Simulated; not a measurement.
**C$_{2}$H$_{10}$GeOSi: density, localisation and related maps**

The calculation's input:

```
crystal:
  periodic: [false, false, false]
  atoms:
    - { symbol: C, position_ang: [1.7251, -0.2381, -1.3284] }
    - { symbol: O, position_ang: [0.6794, 0.5833, -0.858] }
    - { symbol: C, position_ang: [0.1077, 0.0285, 0.3097] }
    - { symbol: Si, position_ang: [-0.5062, 1.4247, 1.3862] }
    - { symbol: Ge, position_ang: [-1.4161, -1.0946, -0.1625] }
    - { symbol: H, position_ang: [2.0887, 0.1697, -2.2937] }
    - { symbol: H, position_ang: [2.5799, -0.2342, -0.6166] }
    - { symbol: H, position_ang: [1.3774, -1.2789, -1.5113] }
    - { symbol: H, position_ang: [0.8281, -0.5595, 0.9252] }
    - { symbol: H, position_ang: [-1.4966, 2.2187, 0.6438] }
    - { symbol: H, position_ang: [-1.1279, 0.8726, 2.599] }
    - { symbol: H, position_ang: [0.6266, 2.2826, 1.7637] }
    - { symbol: H, position_ang: [-0.9392, -2.2977, -1.015] }
    - { symbol: H, position_ang: [-2.4381, -0.2584, -0.974] }
    - { symbol: H, position_ang: [-2.0887, -1.6188, 1.1318] }
basis:
  gaussian:
    orbitals: cc-pVDZ
hamiltonian:
  xc: pbe0
output:
  orbitals: {}
```

Launched as:

```sh
python run_energy.py
```

Level of theory: SCF PBE0, Gaussian basis.

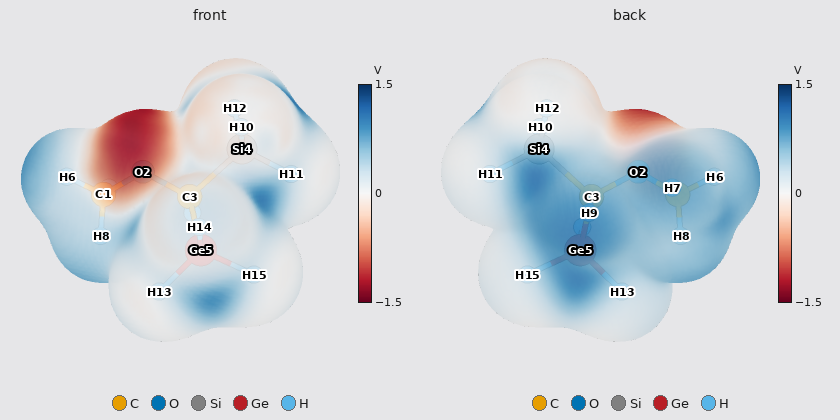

Figure 1. The molecular electrostatic potential painted on the density surface at 0.002 e/bohr³, seen from the front and from behind; red is negative and blue positive.

Question: Where is the surface potential most negative and most positive?

Answer: The most negative region (about −1.2 V) lies over O2, the most positive (about +1.0 V) over Si4, Ge5 and H9. O2 is a likely acceptor of a hydrogen bond.

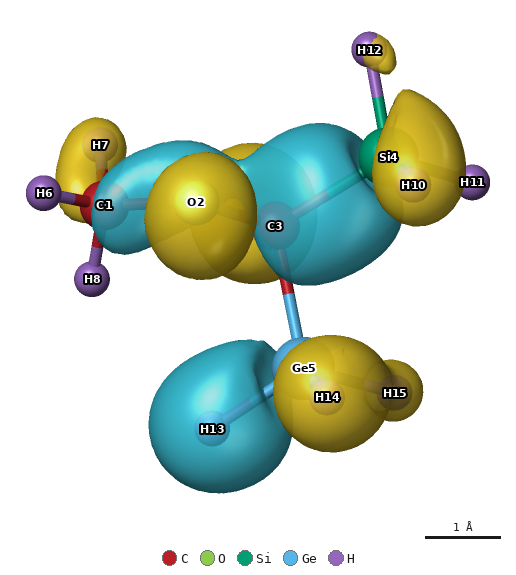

Figure 2. The HOMO−1 at ±0.1 Å⁻³ᐟ² (yellow and cyan are the two phases), seen across its widest extent.

Question: Describe this orbital and give its energy.

Answer: Its weight (Hirshfeld) is mainly on C3 (about 20 %), O2 (about 20 %), Ge5 (about 10 %), Si4 (about 10 %), H13 (about 10 %) and H9 (about 10 %). Its energy is −8.75 eV.

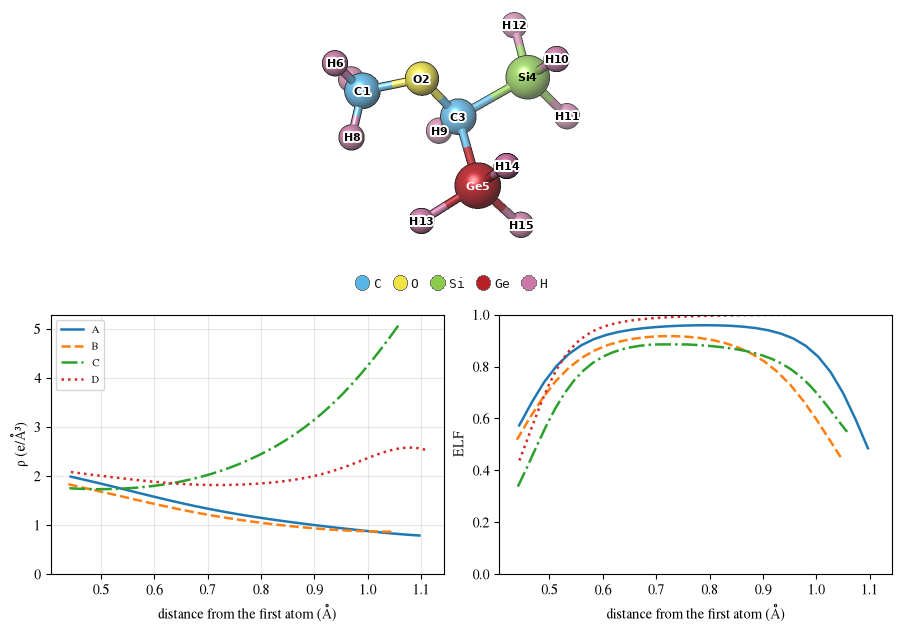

Figure 3. Total electron density and ELF along straight lines between neighbouring atoms. The curves leave out the atomic cores. The structure is drawn too.

Question: Which curve belongs to which contact (C–Ge, C–H, C–O and C–Si)? The first atom named is at distance zero.

Answer: Curve A: C–Si (1.87 Å): the density is about 0.96 e/Å³ at the midpoint; the ELF peaks at about 0.95 between the atoms (localised, covalent bonding). Curve B: C–Ge (1.95 Å): ρ at the midpoint is about 0.88 e/Å³; the ELF peaks at about 0.90 in the valence shell of C, 0.7 Å from its nucleus, and is about 0.65 at the midpoint. Curve C: C–O (1.41 Å): ρ is about 2 e/Å³ halfway, with its minimum of 1.7 e/Å³ about 0.5 Å from C; the ELF peaks at about 0.90 between the atoms, as expected for a shared but strongly polarised pair. Curve D: C–H (1.11 Å): the density is about 1.9 e/Å³ at the midpoint; the ELF climbs to about 1 towards the hydrogen, as it does in any bond to H: a covalent bond by its length.

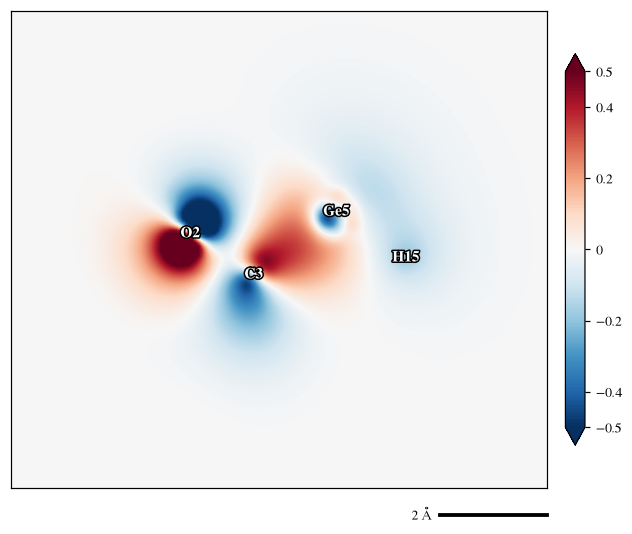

Figure 4. The HOMO on the plane of atoms C3, Ge5 and H15 (values in Å⁻³ᐟ²; the overall sign is arbitrary).

Question: What is the character of this orbital?

Answer: It lies mainly on O2 (about 40 %), C3 (about 20 %), Ge5 (about 15 %) and Si4 (about 5 %). Its energy is −6.85 eV.

Run time: the run behind this (15 atoms in its input) took 10 s on one thread of Intel Xeon Platinum 8259CL (Skylake/Cascade Lake). The host was shared with other jobs. The program was a development build.
